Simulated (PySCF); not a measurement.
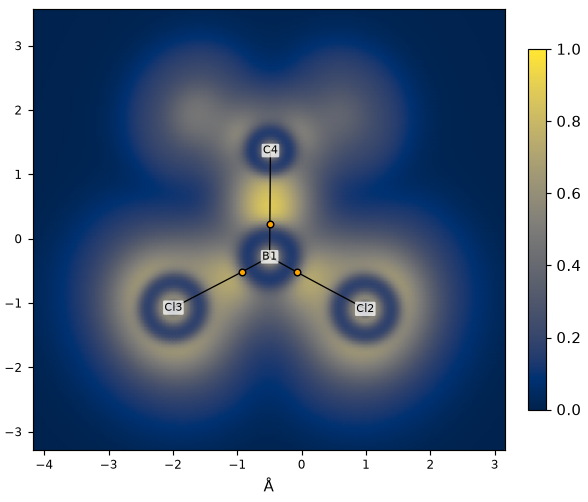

BCl2(CF3) (CBCl2F3). Localised orbital locator (LOL) in the plane of B1, Cl2, Cl3 and C4, with bond paths and bond critical points (dots).

Level of theory: PBE0/aug-cc-pVDZ (PySCF), at a geometry from GFN2-xTB. No frequency check shows the geometry to be a minimum. GFN2-xTB bond lengths at metals and heavier atoms can be off by up to 0.1 Å and shapes distorted, which carries into these values.

### Rank the bonds in the plane by LOL at their critical points.

B1–C4: about 0.53; B1–Cl2: about 0.41; B1–Cl3: about 0.41. Values above 0.5 mark slow, localised electrons, as in shared pairs; low values at a critical point mark a polar or closed-shell contact whose critical point lies between the shells.

### Where along B1–Cl3 does the critical point lie?

0.50 Å from B1 and 1.20 Å from Cl3.

Cost of the run: 16 s on 1 thread of Intel(R) Xeon(R) Platinum 8488C (Sapphire Rapids), with other jobs on the host, peak memory 0.65 GiB.
